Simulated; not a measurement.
## Run report: Ga₄P₄CO, single-point calculation

The run: single-point calculation of Ga₄P₄CO (slab, 10 atoms in the cell). Method and program: DFT PBE+D3(BJ), scalar-relativistic, plane waves, PAW, PAW set soft_1, no spin polarisation.

Figures and captions count atoms from 1; the log counts them from 0 in places.

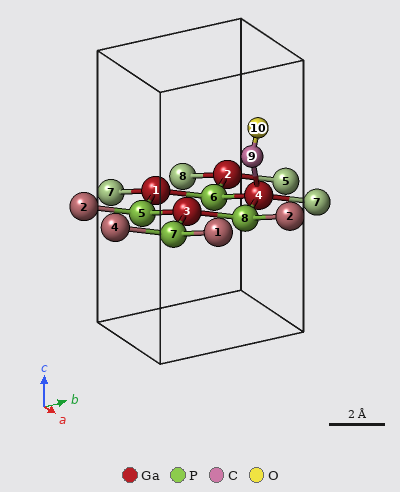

*The structure as given in the input (ball-and-stick view of the cell of the calculation, with the vacuum cut short, seen slightly off an axis; neighbours outside the cell are drawn fainter; atoms are numbered from 1 in the order of the input). An atom can appear more than once, as a periodic image.*

Input file
```yaml
crystal:
  lattice:
    - [7.7624158695, 0.0, 0.0]
    - [-3.8812079347, 6.7224493377, 0.0]
    - [0.0, 0.0, 18.3968054313]
  atoms:
    - { symbol: Ga, position: [0.1666666667, 0.3333333333, 0.2389983113] }
    - { symbol: Ga, position: [0.1666666667, 0.8333333333, 0.2389983113] }
    - { symbol: Ga, position: [0.6666666667, 0.3333333333, 0.2389983113] }
    - { symbol: Ga, position: [0.6666666667, 0.8333333333, 0.2389983113] }
    - { symbol: P, position: [0.3333333333, 0.1666666667, 0.2174290539] }
    - { symbol: P, position: [0.3333333333, 0.6666666667, 0.2174290539] }
    - { symbol: P, position: [0.8333333333, 0.1666666667, 0.2174290539] }
    - { symbol: P, position: [0.8333333333, 0.6666666667, 0.2174290539] }
    - { symbol: C, position: [0.75, 0.75, 0.3308620866] }
    - { symbol: O, position: [0.7946608189, 0.7723304094, 0.3917679848] }
basis:
  ecutwfc: 420
kpoints:
  mp_grid: { grid: [6, 6, 1] }
hamiltonian:
  xc: pbe
  pseudopotentials: { kind: paw, paw: { folder: soft_1 } }
  dispersion: d3bj
scf:
  occupations: { method: gaussian, width: 0.05 }
output:
  forces: true
  eigenvalues: true
  write_density: true
  write_potential: true
  elf: true
  volumetric_format: npy
efield:
  axis: 3
  dipole_correction: true
  ramp_width: 0.04
```

Machine: 1 thread of Arm Neoverse V2, 24 GiB of memory available, shared host.

Launched with:
```bash
dft run input.yaml --threads 1 --pin off --max-ram 3072MiB --backend cpu --events-out ev --progress --plain --runs-dir out
```

Log
```
Engine: dft, aarch64-unknown-linux-gnu
Pseudopotentials: kind: paw
Pseudopotential: Ga, paw, valence charge 13, recommended cutoff 420 eV (normal), [file]
Pseudopotential: P, paw, valence charge 5, recommended cutoff 420 eV (normal), [file]
Pseudopotential: C, paw, valence charge 4, recommended cutoff 420 eV (normal), [file]
Pseudopotential: O, paw, valence charge 6, recommended cutoff 420 eV (normal), [file]
Functional definition: PBE
  parameter kappa = 0.804
  parameter beta = 0.06672455060314922
  exchange = pbe_x(kappa = kappa, mu = beta*pi^2/3)
  correlation = pbe_c(beta = beta)
Crystal: 10 atoms, lattice volume = 959.990 Å³
Basis set: ecut = 420 eV, 18751 PW (Γ), exchange–correlation on 108×108×250 points (8 copies of the dense FFT grid, shifted against one another)
Bands: 51, of which v1, the nominal top of the filled ones, is band 41 counted from 1 (40 counted from 0)
Symmetry: 1 space group operations
Space group: P1 (ITA 1), of the structure as read, at distance tolerance 9.9e-5 Å
k-points: 20 of 36 (time reversal used)
Non-local potential: Ga, projectors of the file, l = 0: 2, l = 1: 2, l = 2: 3, l = 3: 1
Non-local potential: P, projectors of the file, l = 0: 2, l = 1: 2, l = 2: 1
Non-local potential: C, projectors of the file, l = 0: 2, l = 1: 2, l = 2: 1
Non-local potential: O, projectors of the file, l = 0: 2, l = 1: 2, l = 2: 1
PAW form: soft (Blöchl's): semilocal exchange-correlation on the pseudo side does not see the compensation charge
PAW one-centre angular grid: Ga, 590 points (default); XC on 64 Gauss nodes
PAW one-centre angular grid: P, 110 points (default); XC on 64 Gauss nodes
PAW one-centre angular grid: C, 110 points (default); XC on 64 Gauss nodes
PAW one-centre angular grid: O, 110 points (default); XC on 64 Gauss nodes
Initial density: superposition of atomic densities (neutral atoms: chi_scale 0, normalization atom)
Initial wavefunctions: pseudopotential atomic-orbital guess
Functional: x = pbe(κ = 0.804, μ = 0.2195149727645171), c = pbe(β = 0.06672455060314922)
SCF iter   1: F=—  HF=-18974.229061 eV  |F-HF|=—  |Δ(HF+E_count)|=         —  Δρ=2.85e-2  dr2=9.02e0  ethr=3.10e-3  p=0.000 e·Å  D=4.31e-7 V/Å  ΔV_dip=-0.00 eV  dr2_dipole=2.79e-2  V_vac-E_F(+/−)=6.12/6.12 eV  ⟨swp⟩=9.9  Hψ=5060  notcnv=0  defer=8
efield: sawtooth ramp at fractional position 0.7846 (placed from the atoms, in the widest stretch of the axis that holds none; the zero of the levels goes with the place), width 0.0400; the density the first Hamiltonian is built on has a dipole p = 0.000 e·Å; the dipole correction subtracts the counter field D = 4.31e-7 V/Å, which shifts the + side's vacuum level by -0.00 eV against the − side's; the planar-averaged density in the ramp window peaks in size at 1.7e-6 e/Å³
preconditioner: auto → Resta (q_TF=auto, 1.811 Å⁻¹)  ε∞=1.7  [insulator: Δε(μ)=1.388 eV  Ē_g=12.679 eV  σ=0.050 eV  W_gap=1.00  n_scr=94 (ndim 8)  ℏωp=10.7 eV  f_vac=0.702  D(μ)=0.00/eV (n_scr^D=0)  ε∞_Penn≈1.7  vacuum switching on, ρ_ref=1.2e-2 e/Å³]
SCF iter   2: F=—  HF=-18971.979672 eV  |F-HF|=—  |Δ(HF+E_count)|=    2.25e0  Δρ=1.48e-2  dr2=1.57e0  ethr=3.10e-3  p=0.142 e·Å  D=2.67e-2 V/Å  ΔV_dip=-0.49 eV  dr2_dipole=1.45e-5  V_vac-E_F(+/−)=5.00/5.50 eV  ⟨swp⟩=3.1  Hψ=2276  notcnv=0  defer=63
SCF iter   3: F=—  HF=-18971.824990 eV  |F-HF|=—  |Δ(HF+E_count)|=   1.55e-1  Δρ=9.05e-3  dr2=7.63e-1  ethr=1.91e-3  p=0.169 e·Å  D=3.19e-2 V/Å  ΔV_dip=-0.59 eV  dr2_dipole=1.07e-2  V_vac-E_F(+/−)=4.51/5.09 eV  ⟨swp⟩=3.0  Hψ=2230  notcnv=0  defer=60
SCF iter   4: F=—  HF=-18971.712105 eV  |F-HF|=—  |Δ(HF+E_count)|=   1.13e-1  Δρ=3.81e-3  dr2=1.31e-1  ethr=9.30e-4  p=0.071 e·Å  D=1.34e-2 V/Å  ΔV_dip=-0.25 eV  dr2_dipole=1.16e-2  V_vac-E_F(+/−)=4.63/4.88 eV  ⟨swp⟩=3.0  Hψ=2170  notcnv=0  defer=57
SCF iter   5: F=—  HF=-18971.697145 eV  |F-HF|=—  |Δ(HF+E_count)|=   1.50e-2  Δρ=1.07e-3  dr2=1.79e-2  ethr=1.59e-4  p=0.151 e·Å  D=2.85e-2 V/Å  ΔV_dip=-0.52 eV  dr2_dipole=2.13e-3  V_vac-E_F(+/−)=4.42/4.95 eV  ⟨swp⟩=3.0  Hψ=2127  notcnv=0  defer=57
SCF iter   6: F=—  HF=-18971.695797 eV  |F-HF|=—  |Δ(HF+E_count)|=   1.35e-3  Δρ=3.73e-4  dr2=1.18e-3  ethr=2.18e-5  p=0.125 e·Å  D=2.35e-2 V/Å  ΔV_dip=-0.43 eV  dr2_dipole=1.62e-5  V_vac-E_F(+/−)=4.44/4.87 eV  ⟨swp⟩=2.1  Hψ=1320  notcnv=0  defer=55
SCF iter   7: F=—  HF=-18971.695968 eV  |F-HF|=—  |Δ(HF+E_count)|=   1.70e-4  Δρ=1.53e-4  dr2=1.58e-4  ethr=1.44e-6  p=0.126 e·Å  D=2.38e-2 V/Å  ΔV_dip=-0.44 eV  dr2_dipole=2.59e-9  V_vac-E_F(+/−)=4.44/4.87 eV  ⟨swp⟩=2.0  Hψ=1785  notcnv=0  defer=55
SCF iter   8: F=—  HF=-18971.696081 eV  |F-HF|=—  |Δ(HF+E_count)|=   1.14e-4  Δρ=4.67e-5  dr2=1.94e-5  ethr=1.93e-7  p=0.126 e·Å  D=2.38e-2 V/Å  ΔV_dip=-0.44 eV  dr2_dipole=1.24e-10  V_vac-E_F(+/−)=4.44/4.87 eV  ⟨swp⟩=2.0  Hψ=1785  notcnv=0  defer=55
SCF iter   9: F=—  HF=-18971.695992 eV  |F-HF|=—  |Δ(HF+E_count)|=   8.95e-5  Δρ=1.40e-5  dr2=1.77e-6  ethr=2.36e-8  p=0.126 e·Å  D=2.38e-2 V/Å  ΔV_dip=-0.44 eV  dr2_dipole=5.68e-10  V_vac-E_F(+/−)=4.44/4.87 eV  ⟨swp⟩=2.1  Hψ=1727  notcnv=0  defer=55
SCF iter  10: F=—  HF=-18971.695994 eV  |F-HF|=—  |Δ(HF+E_count)|=   2.00e-6  Δρ=6.03e-6  dr2=2.48e-7  ethr=2.16e-9  p=0.126 e·Å  D=2.38e-2 V/Å  ΔV_dip=-0.44 eV  dr2_dipole=1.76e-10  V_vac-E_F(+/−)=4.43/4.87 eV  ⟨swp⟩=2.0  Hψ=1685  notcnv=0  defer=55
SCF iter  11: F=-18971.695994 eV  HF=-18971.695994 eV  |F-HF|=5.18e-8  |Δ(HF+E_count)|=   3.14e-7  Δρ=1.48e-6  dr2=5.35e-8  ethr=1.22e-10  p=0.126 e·Å  D=2.38e-2 V/Å  ΔV_dip=-0.44 eV  dr2_dipole=1.53e-9  V_vac-E_F(+/−)=4.43/4.87 eV  ⟨swp⟩=24.9  Hψ=9502  notcnv=0
SCF 1 converged in 11 iterations: F = -18971.695994 eV  dr2 = 5.35e-8
  greatest PAW one-centre occupation: 0.995 electrons in one spin orbital (limit 2), on the Ga atom at site 3 (counted from 0), in its partial waves of l = 2
```

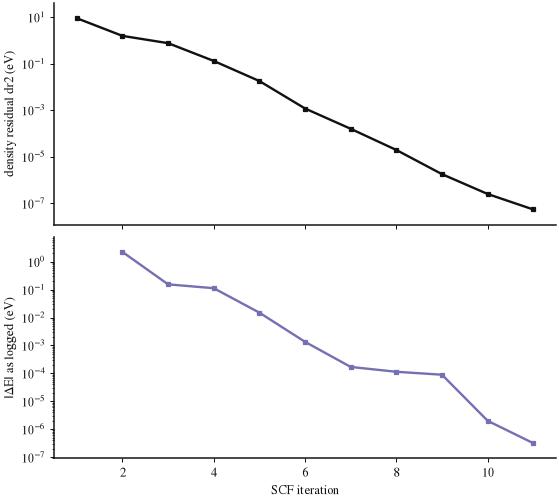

*Convergence of the self-consistent field: density residual dr2 and size of the energy change against the SCF iteration.*

The residual falls at every step.

```
WARN: The output density's exchange-correlation potential varies sharply where the density is thin. Do not read a vacuum level from v_tot or v_xc, or from such a field of the output density. On a cell that repeats whose density bears no net charge and no dipole along the vacuum's axis use v_es (v_loc + v_h of the components); under efield.dipole_correction with no amplitude use v_es + v_field, which holds any external_charges[].barrier, or the levels of the report's work_function block, which leave it out; under a non-zero efield.amplitude the vacuum is tilted and has no level; on a cell that repeats and bears such a dipole with no correction it is tilted too, and efield.dipole_correction with no amplitude gives each side of its ramp a level where efield: is served; in a cell that repeats whose density bears a net charge (total_charge, or a fill off its count) it is curved and has none; of a slab under crystal.periodic whose density bears no net charge use v_es, which has a level on each side, short of where the two are joined; of another it falls or rises all the way out and has none; of a slab beside external_charges read slab_vacuum_level instead, which it has where they leave it neutral. The grid or the basis barely resolves most such structure, and the values can differ between equally converged runs; as a rule a tighter scf.convergence.dr2_threshold does not remove it. Where the density itself ripples (under the LDA too) a higher basis.ecutwfc lessens it. The files hold the spikes' plane waves up to the density's cutoff. Files: v_tot_of_output_density and the like, and their columns of v_z.tsv (output.write_potential); v_xc_of_output_density and the like, and their columns of v_comp_z.tsv (output.write_potential_components). Measured: with its Gaussian average of σ = 0.25 Å subtracted twice, the exchange-correlation potential is over 0.1 eV at 98 of the grid points where the equally averaged density (valence and model cores) is under 1e-3 e/Å³, and 0.201 eV at the most among them, at an averaged density of 9.9e-4 e/Å³. The input density's (outcome.potential() and, of a run that writes arrays, v_tot and v_xc) is over 0.1 eV, so measured, at 97 points of its own thin density, 0.201 eV at the most. See output.write_potential in the manual, Limitations
SCF converged after 11 iterations
Free energy (F): -18971.695994 eV
Harris-Foulkes:  -18971.695994 eV  (|F-HF|=5.18e-8)
Internal energy: -18971.695994 eV  (E = F + TS)
E sigma→0 (E₀):  -18971.695994 eV
Fermi energy:    -2.318630 eV
Dipole field:    D = 0.023800 V/Å  (p = 0.126266 e·Å, saw-weighted, corrected)
Work function:   Φ+ = 4.4346 eV   Φ− = 4.8725 eV
Levels:          The Fermi level and band energies are counted from a zero that moves with the ramp; work functions are not
--- Per-component energies (eV) ---
  E_band       = -1078.838004
  E_kinetic    = 965.789864
  E_local      = -32712.959238  (includes V_loc(G=0)·N_el)
  E_nonlocal   = -164.815876
  E_hartree    = 16571.377121
  E_xc         = -656.512493
  E_vxc        = -607.161335  (∫ρ·V_xc dr)
  E_paw        = -10458.325238  (= ΣΔE_a)
  E_vpaw       = -1704.423112  (= ΣTr[D̂ρ^β])
  E_aug_tail   = -0.000055  (compensation charges beyond the density's cutoff)
  E_efield     = 0.001503  (sawtooth field / dipole correction)
  E_vefield    = 1.984933  (∫n·V_field dr)
  E_ewald      = 7484.969262
  E_disp       = -1.220843  (pairwise vdW)
  E_smearing   = -0.000000  (= −TS)
  E_closure    = 0.000000  (closes the sum)
  Σ components = -18971.695994   (vs F -18971.695994, Δ=0.00e0)
--- Forces (eV/Å), atoms counted from 1 ---
  atom   1  Ga    -0.06685711     0.11067160    -0.01437033
  atom   2  Ga     0.32998124    -0.05691145    -0.18666378
  atom   3  Ga     0.10977441    -0.26331468    -0.09221113
  atom   4  Ga    -0.82629276     0.23548459     0.32454216
  atom   5  P     -0.01714186     0.01582492    -0.00733359
  atom   6  P     -0.25607952    -0.20037012    -0.21681674
  atom   7  P      0.07130759     0.23526318    -0.16558614
  atom   8  P      1.45537125    -0.64626657    -0.82002295
  atom   9  C     -1.80000360     1.15698380     1.09263538
  atom  10  O      0.99996588    -0.58737173     0.08568910
  max |Σ_I F_I| component: 1.38e-4 eV/Å
--- Band table (eV; the first three rows and the last of 20) ---
  k-point 0: bands = ["-26.5151", "-17.7554", "-17.7218", "-17.7135", "-17.6868", "-17.6464", "-17.6291", "-17.6214", "-17.6050", "-17.5995", "-17.5917", "-17.5839", "-17.5716", "-17.5685", "-17.5482", "-17.5417", "-17.5314", "-17.5114", "-17.4937", "-17.4881", "-17.4466", "-14.6243", "-13.2190", "-12.5476", "-12.4797", "-11.7585", "-10.2683", "-9.6978", "-9.4553", "-9.1581", "-9.1490", "-7.8454", "-5.2961", "-5.1888", "-5.1140", "-4.7617", "-3.8841", "-3.6851", "-3.6732", "-3.6056", "-3.0336", "-1.8175", "-1.5510", "-1.2694", "-1.1930", "-0.8216", "-0.5311", "-0.0439", "0.5030", "0.7588", "1.4784"]
  k-point 1: bands = ["-26.5151", "-17.7523", "-17.7208", "-17.7101", "-17.6848", "-17.6462", "-17.6295", "-17.6222", "-17.6070", "-17.5983", "-17.5907", "-17.5849", "-17.5720", "-17.5681", "-17.5502", "-17.5428", "-17.5320", "-17.5116", "-17.4947", "-17.4902", "-17.4470", "-14.5715", "-13.2883", "-12.5984", "-12.5650", "-11.7623", "-10.1918", "-9.6021", "-9.3691", "-9.1153", "-8.9639", "-7.7961", "-5.5146", "-5.4618", "-5.1530", "-4.8308", "-4.3386", "-3.8687", "-3.8173", "-3.6876", "-3.0389", "-1.5234", "-1.3720", "-1.0118", "-0.8901", "-0.4954", "-0.1848", "0.1197", "0.5402", "0.8335", "1.6068"]
  k-point 2: bands = ["-26.5151", "-17.7457", "-17.7184", "-17.7027", "-17.6810", "-17.6462", "-17.6303", "-17.6240", "-17.6107", "-17.5963", "-17.5899", "-17.5856", "-17.5737", "-17.5660", "-17.5547", "-17.5458", "-17.5330", "-17.5119", "-17.4976", "-17.4939", "-17.4477", "-14.4365", "-13.4801", "-12.7717", "-12.6021", "-11.7598", "-10.0549", "-9.4920", "-9.3213", "-8.9659", "-8.3162", "-7.6126", "-6.0702", "-5.9801", "-5.7384", "-4.8948", "-4.6866", "-4.1779", "-3.9112", "-3.8248", "-3.0176", "-1.2689", "-1.1172", "-0.7219", "-0.4359", "-0.1162", "0.4624", "0.8395", "0.9391", "1.1928", "1.9608"]
  k-point 19: bands = ["-26.5151", "-17.7483", "-17.7109", "-17.7004", "-17.6748", "-17.6406", "-17.6335", "-17.6173", "-17.6114", "-17.6018", "-17.5920", "-17.5898", "-17.5757", "-17.5647", "-17.5561", "-17.5471", "-17.5344", "-17.5192", "-17.5000", "-17.4891", "-17.4476", "-14.3228", "-13.6067", "-12.9879", "-12.5589", "-11.6802", "-9.8472", "-9.4432", "-9.1672", "-8.9333", "-8.4457", "-7.0480", "-6.6444", "-6.3059", "-6.0285", "-4.7580", "-4.6337", "-4.4846", "-4.2528", "-3.6271", "-2.8198", "-1.1853", "-0.8119", "-0.5363", "-0.4134", "-0.2428", "0.4163", "0.6976", "1.8159", "2.0990", "2.1369"]
```

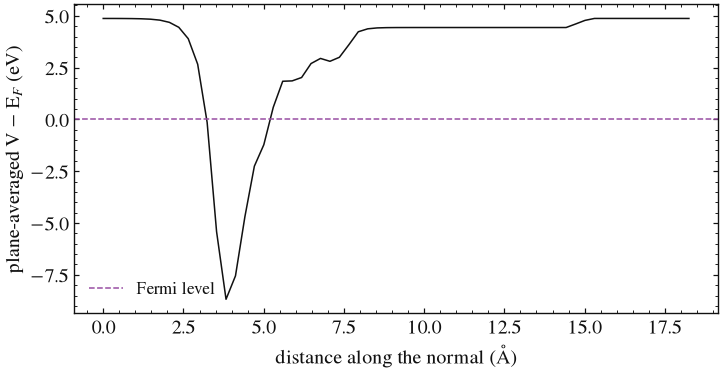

*Plane average of the electrostatic potential energy of an electron across the cell, from the Fermi level.*

The vacuum level lies 4.43 eV above the Fermi level on the upper side and 4.87 eV on the lower.

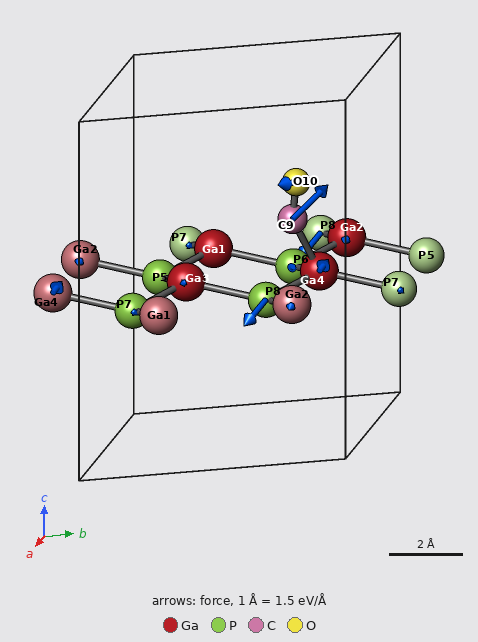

*Forces on the atoms as blue arrows (ball-and-stick view of the cell of the calculation, with the vacuum cut short, seen slightly off an axis; neighbours outside the cell are drawn fainter; atoms are numbered from 1 in the order of the input); the smallest are left out.*

The largest act on C9 (2.40 eV/Å); P8 (1.79 eV/Å); O10 (1.16 eV/Å); Ga4 (0.92 eV/Å). The geometry is not a stationary point of this energy.

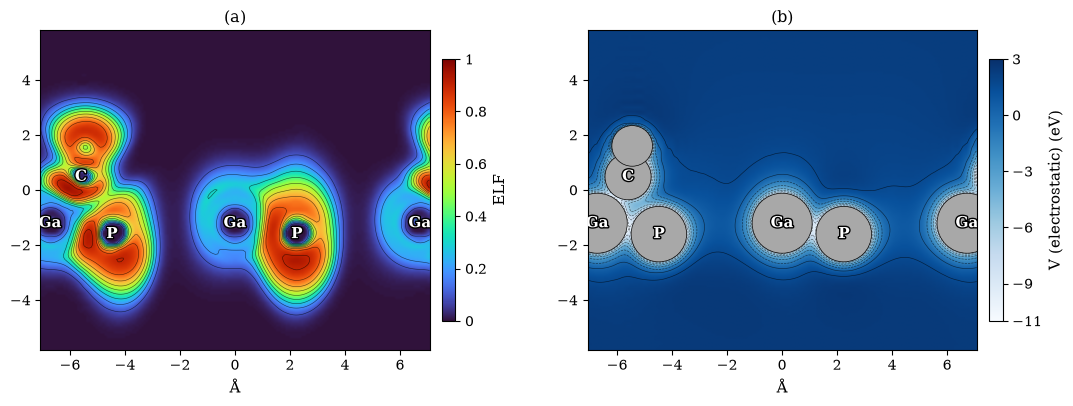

*(a) electron localisation function; (b) electrostatic potential (local pseudopotential plus Hartree) felt by an electron on the (110) plane of the calculation cell, a cut from vacuum to vacuum. Grey discs, where drawn, cover atomic cores.*

The section cuts through Ga, P and C sites. Ga–C (2.03 Å): the ELF is about 0.45 at the midpoint. Ga–P (2.28 Å): the ELF is about 0.75 at the midpoint. The strong features right at Ga lie inside the PAW spheres (semicore, d or f shells) and say nothing about bonding. The fields are those of the smooth PAW valence density.

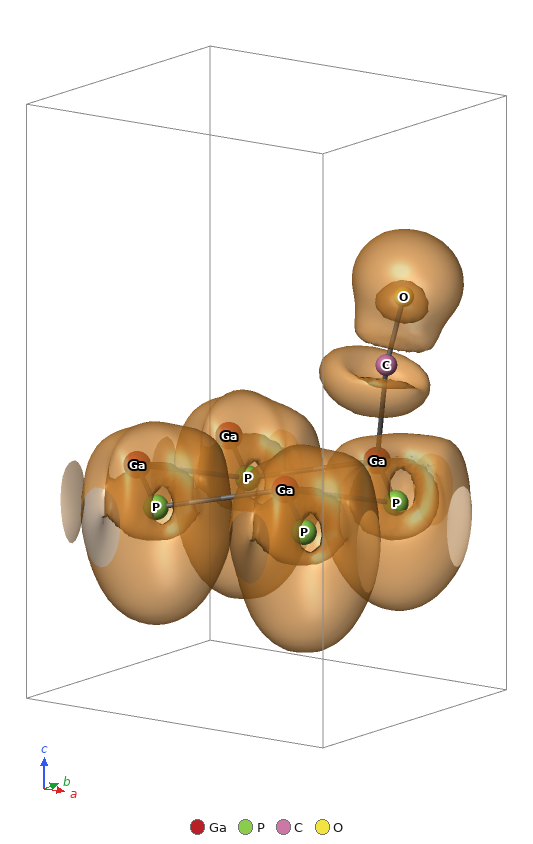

*Isosurface of the ELF at 0.7 (orange), seen slightly off an axis. Only the valence region is drawn (cores and ρ < 0.01 e/Å³ removed). Sticks mark near contacts.*

Profiles from the grid: C–O (1.16 Å): the ELF peaks at about 0.85 between the atoms (inside overlapping PAW spheres, so only a guide); a multiple bond by its length, whose ELF region spreads away from the axis. Ga–C (2.03 Å): the ELF is about 0.45 at the midpoint.

Key numbers

```tsv
quantity	value
outcome	converged
electrons treated	82
free energy	−18971.6960 eV
work function, top face	4.43 eV
work function, bottom face	4.87 eV
Fermi energy	−2.319 eV
gap on the k-point mesh	1.00 eV
work function (upper face)	4.43 eV
largest force (length of the vector)	2.403 eV/Å
wall time	2.2 min
peak memory	1.2 GiB
```

Notes

Warnings of the run: the exchange-correlation potential is rough where the density is thin.
